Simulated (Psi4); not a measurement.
# A workflow on CH3P (phosphethene)

We compute a structure relaxation (TPSS-D4/3-21G), then the harmonic vibrations, then a single-point energy (CCSD(T)/def2-TZVP) of CH3P (phosphethene). 

The calculation is run with Psi4 1.11.

### 1 The system as given

The species is CH3P (5 atoms), typed as a singlet with charge 0. SMILES: `C=P`. The shape comes from GFN2-xTB, which is rough for such elements, and wasn't checked as a minimum. The run starts from this shape.

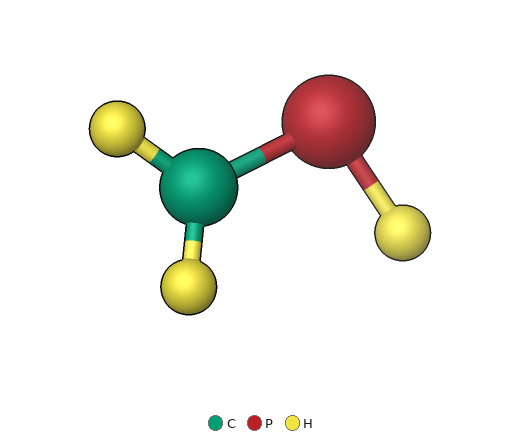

Viewed from a chosen angle; carbon teal, phosphorus red, hydrogen yellow.

### 2 A structure relaxation at TPSS-D4/3-21G (density fitting) (run 1)

File ch3p.inp:

```
memory 1.6 GB

molecule geom {
  C
  P 1 r2
  H 1 r3 2 a3
  H 1 r4 3 a4 2 d4
  H 2 r5 1 a5 4 d5

  r2 = 1.662982
  r3 = 1.07806
  a3 = 119.70911
  r4 = 1.076798
  a4 = 115.84791
  d4 = 179.95344
  r5 = 1.407643
  a5 = 97.73384
  d5 = 0.00844
}

set {
  geom_maxiter 60
}

e, wfn = opt('tpss-d4/3-21G', return_wfn=True)
print_variables()
```

Command:

```bash
$ psi4 -i ch3p.inp -o ch3p.out -n 1
```

ch3p.out:

```text
Psi4 1.11 release

gradient() will perform analytic gradient computation.

   => Loading Basis Set <=

    Name: 3-21G
    Role: ORBITAL
    Keyword: BASIS

   => TPSS-D4(BJ,EEQ)ATM: Empirical Dispersion <=

        a1 =       0.428223
        a2 =       4.542571
       alp =      16.000000
        s6 =       1.000000
        s8 =       1.765964
        s9 =       1.000000
        ga =       3.000000
        gc =       2.000000
        wf =       6.000000

         ---------------------------------------------------------
                                   SCF
                              RKS Reference
                        1 Threads,   1525 MiB Core
         ---------------------------------------------------------

  ==> Geometry <==

[... 185 lines left out ...]
    Final Occupation by Irrep:
[... 321 lines left out ...]
   @DF-RKS iter   8:  -379.28808152811325   -1.00613e-11   7.18928e-09 DIIS
[... 248 lines left out ...]
   @DF-RKS iter   6:  -379.28813571256802   -1.33457e-09   2.15690e-07 DIIS
[... 248 lines left out ...]
   @DF-RKS iter   5:  -379.28814324408683   -1.58803e-09   2.15498e-07 DIIS
[... 248 lines left out ...]
   @DF-RKS iter   4:  -379.28814247783026   -9.08012e-08   8.74004e-07 DIIS
[... 232 lines left out ...]
   @DF-RKS iter   4:  -379.28814419537900   -3.11701e-08   4.28664e-07 DIIS
[... 232 lines left out ...]
  "SCF DIPOLE"                                      =>      -0.000121864727 ... -0.475465744902 1 by 3
[... 4 lines left out ...]
    Psi4 run time: 0:00:37.82

[set-up sections that repeat, and orbital energies of the middle runs, are left out above]
```

The script printed:

```text
Optimizer: Optimization complete!
```

Run time: 41 s. Hardware: 1 thread of AMD EPYC 7R43 (Zen 3), shared host; peak memory 0.42 GiB.

The path in brief:

| step | energy from the first frame kept (eV) | largest force (eV/Å) |
| --- | --- | --- |
| 0 | 0.0000 | 2.0990 |
| 1 | -0.0780 | 0.2509 |
| 2 | -0.0794 | 0.0822 |
| 3 | -0.0796 | 0.0263 |
| 4 | -0.0796 | 0.0282 |
| 5 | -0.0797 | 0.0019 |

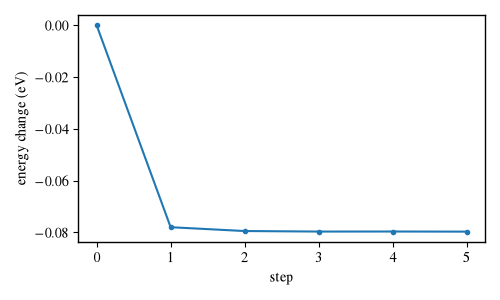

Energy along the run.

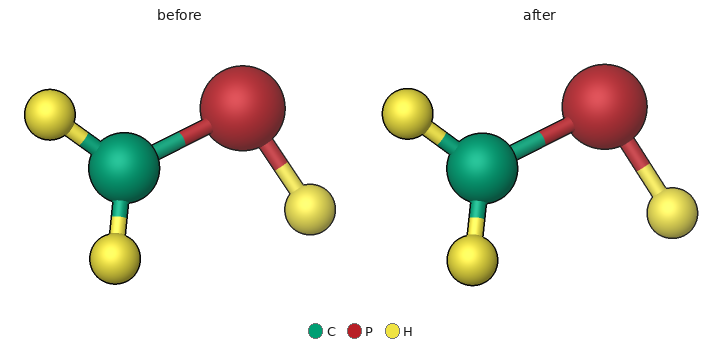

Before and after, at one scale.

After the run. Bond lengths: C1–P2 1.717 Å, C1–H3 1.090 Å, C1–H4 1.090 Å, P2–H5 1.458 Å. Angles: C1–P2–H5 96.5°, P2–C1–H3 119.1°, P2–C1–H4 124.8°, H3–C1–H4 116.1°.

### 3 Vibrational wavenumbers at TPSS-D4/3-21G (density fitting) (run 2)

File job.dat:

```
memory 1600 mb

molecule molecule1 {
  C
  P 1 R2
  H 1 R3 2 A3
  H 1 R4 3 A4 2 D4
  H 2 R5 1 A5 4 D5

  R2 = 1.717308
  R3 = 1.090281
  A3 = 119.12092
  R4 = 1.089867
  A4 = 116.05824
  D4 = 179.98759
  R5 = 1.457582
  A5 = 96.51235
  D5 = 0.00394
  symmetry c1
}

set {
  basis 3-21G
  t 400.0
  rotational_symmetry_number 1
}

freq("tpss-d4")
```

Command:

```bash
$ psi4 -n 1 job.dat job.out
```

job.out:

```text
Psi4 1.11 release

         ----------------------------------------------------------
                                   FINDIF
         ----------------------------------------------------------

[... 506 lines left out ...]
 Dipole Y            :          0.9960215           -1.2458358           -0.2498143
[... 749 lines left out ...]
    Empirical Dispersion Energy =          -0.0030997971963345
[... 747 lines left out ...]
    One-Electron Energy =                -616.4432528227683861
[... 749 lines left out ...]
  Energy and wave function converged.
[... 747 lines left out ...]
   @DF-RKS iter   8:  -379.28814278028426   -6.72566e-09   8.61973e-07 DIIS
[... 763 lines left out ...]
   @DF-RKS iter   4:  -379.28468451761529   -1.74233e-02   2.35277e-03 ADIIS/DIIS
[... 772 lines left out ...]
    Translational S                         38.863 [cal/(mol K)]      162.603 [J/(mol K)]       0.06193224 [mEh/K] (mol. weight = 45.9972 [u], P = 101325.00 [Pa])
[... 49 lines left out ...]
  Gibbs free energy, G = H - T * S
    Electronic contrib to G beyond E_e       0.000 [kcal/mol]        0.000 [kJ/mol]       0.00000000 [Eh]
    Translational contrib to G             -13.558 [kcal/mol]      -56.727 [kJ/mol]      -0.02160609 [Eh]
    Rotational contrib to G                 -7.131 [kcal/mol]      -29.836 [kJ/mol]      -0.01136398 [Eh]
    Vibrational contrib to G                20.548 [kcal/mol]       85.973 [kJ/mol]       0.03274531 [Eh]
  Correction G                              -0.141 [kcal/mol]       -0.590 [kJ/mol]      -0.00022476 [Eh]
  Total G, Gibbs energy at  400.00 [K]                                                 -379.28836895 [Eh]
  *** Absolute Gibbs energy, not a free energy of formation ***

    Psi4 run time: 0:03:11.84

[set-up sections that repeat, and orbital energies of the middle runs, are left out above]
```

Wall time 3.2 min (1 thread of AMD EPYC 7R43 (Zen 3), shared host); peak memory 0.42 GiB.

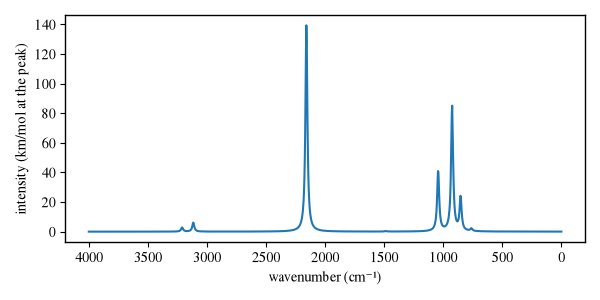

Harmonic infrared spectrum, unscaled, lines broadened by 10 cm⁻¹.

### 4 A single-point energy at CCSD(T)/def2-TZVP (run 3)

File ch3p.in:

```
memory 1600 mb

molecule {
  0 1
  C     -0.236651    -0.521572     0.081143
  P      0.755464     0.789441     0.577226
  H     -0.334955    -1.389238     0.733986
  H     -0.791614    -0.562194    -0.855968
  H      0.534563     1.618914    -0.600790
  units angstrom
}

set reference rhf
set scf_type pk
set num_frozen_docc 6

e_tot, wfn = energy('ccsd(t)/def2-TZVP', return_wfn=True)
print_variables()
```

Command:

```bash
$ psi4 -n 1 ch3p.in ch3p.out
```

ch3p.out:

```text
Psi4 1.11 release

   => Loading Basis Set <=

    Name: DEF2-TZVP
    Role: ORBITAL
    Keyword: BASIS

         ---------------------------------------------------------
                                   SCF
                              RHF Reference
                        1 Threads,   1525 MiB Core
         ---------------------------------------------------------

  ==> Geometry <==

    Molecular point group: c1
    Full point group: C1

    Geometry (in Angstrom), charge = 0, multiplicity = 1:

[... 88 lines left out ...]
   @RHF iter   1:  -380.26408979734776   -6.39109e-01   3.85690e-03 DIIS/ADIIS
[... 7 lines left out ...]
   @RHF iter   9:  -380.33031482687954   -2.18973e-08   2.42401e-07 DIIS
[... 36 lines left out ...]
    One-Electron Energy =                -618.5428295706816471
[... 112 lines left out ...]
	Nuclear Rep. energy          =     47.40893750095632
[... 82 lines left out ...]
    Opposite-spin MP2 correlation energy      =   -0.242710113247161
[... 8 lines left out ...]
    CCSD correlation energy                   =   -0.339572088512131
[... 62 lines left out ...]
  "SCF TOTAL ENERGY"                      =>    -380.330314827750
[... 2 lines left out ...]
  Array Variable Map:
  ----------------------------------------------------------------------------
  "CURRENT DIPOLE"                        =>      -0.245517222215 ... -0.257157581770 1 by 3
  "SCF DIPOLE"                            =>      -0.245517222215 ... -0.257157581770 1 by 3
  "SCF TOTAL ENERGIES"                    =>    -379.624980804908 ... -380.330314827750 1 by 13

    Psi4 run time: 0:00:32.31
```

It took 35 s on 1 thread of AMD EPYC 7R43 (Zen 3), shared host; peak memory 0.67 GiB.

### 5 Summary of results

| quantity | value |
| --- | --- |
| run 1, TPSS-D4/3-21G: total energy at the end | -379.28814 Eh |
| run 1, TPSS-D4/3-21G: dipole moment | 1.37 D |
| run 1, TPSS-D4/3-21G: HOMO energy | -6.75 eV |
| run 1, TPSS-D4/3-21G: LUMO energy | -2.52 eV |
| run 1, TPSS-D4/3-21G: HOMO–LUMO gap | 4.24 eV |
| run 1, TPSS-D4/3-21G: dispersion energy | -8.14 kJ/mol |
| run 2, TPSS-D4/3-21G: lowest harmonic wavenumber | 761 cm⁻¹ |
| run 2, TPSS-D4/3-21G: highest harmonic wavenumber | 3210 cm⁻¹ |
| run 2, TPSS-D4/3-21G: zero-point energy | 86.7 kJ/mol |
| run 2, TPSS-D4/3-21G: ideal-gas entropy at 400 K (symmetry number 1 as used) | 61.5 cal/(mol K) |
| run 3, CCSD(T)/def2-TZVP: total energy | -380.68712 Eh |
| run 3, CCSD(T)/def2-TZVP: HOMO energy (Hartree–Fock orbitals) | -9.61 eV |
| run 3, CCSD(T)/def2-TZVP: LUMO energy (Hartree–Fock orbitals) | 1.53 eV |
| run 3, CCSD(T)/def2-TZVP: HOMO–LUMO gap (Hartree–Fock orbitals) | 11.14 eV |
| run 3, CCSD(T)/def2-TZVP: correlation energy (6 core orbitals frozen) | -356.8 mEh |
| run 3, CCSD(T)/def2-TZVP: (T) correction | -17.23 mEh |
| run 3, CCSD(T)/def2-TZVP: T1 diagnostic | 0.016 |

What this shows: The optimisation (run 1, TPSS-D4/3-21G) took 6 steps and changed the energy by -0.080 eV. All 9 modes are real, so the shape is a minimum at this level. The triples (run 3, CCSD(T)/def2-TZVP) make up 4.8 % of the correlation energy.
